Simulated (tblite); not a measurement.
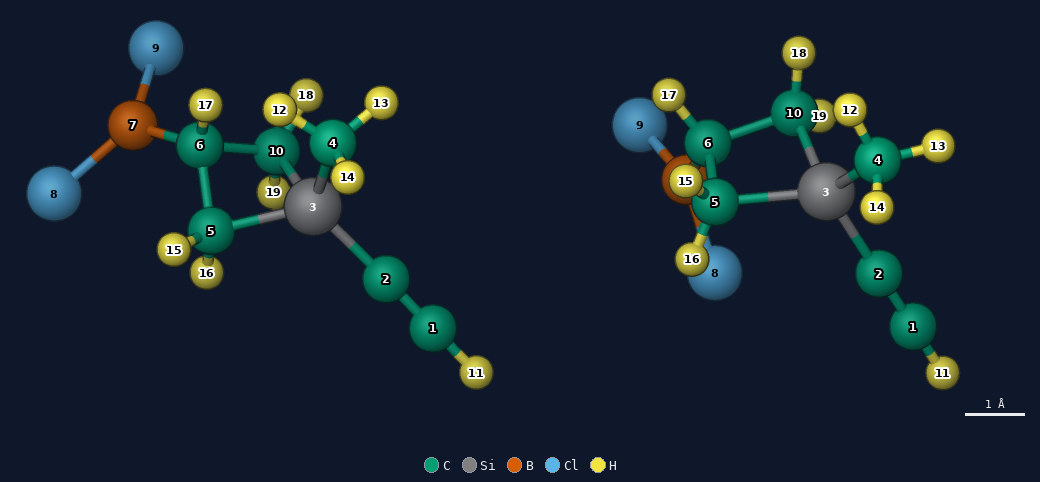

Two geometries of C6H9BCl2Si, drawn at one scale. One is the start of a relaxation, the other its converged end. Style: ball-and-stick. Shown from a free direction.

Level of theory: GFN2-xTB geometry optimisation, gas phase (tblite). 

Which of the two is the end point?

The right one is the relaxed one. The energy falls by 1.576 eV in 169 geometry steps. The atom that moves furthest after the best rigid fit is Cl8 (2.84 Å). Largest moves by element: Cl 2.84 Å, H 1.40 Å, B 1.30 Å, C 0.88 Å, Si 0.31 Å. Among the contacts that change: C5–C10 2.081 → 2.384 Å, B7–Cl9 1.859 → 1.723 Å, B7–Cl8 1.844 → 1.720 Å, Si3–C5 1.831 → 1.911 Å. Among the angles between lasting bonds that change: C5–C6–C10 86.6° → 99.7°, Si3–C10–H19 108.0° → 116.7°, H18–C10–H19 115.9° → 107.2°. Among other motions, torsion angles change about C5–C6 by about 55°, C6–C10 by about 55°, Si3–C10 by about 50°. The run took 7.8 s on 1 thread of Intel(R) Xeon(R) Processor @ 2.50GHz (shared host).
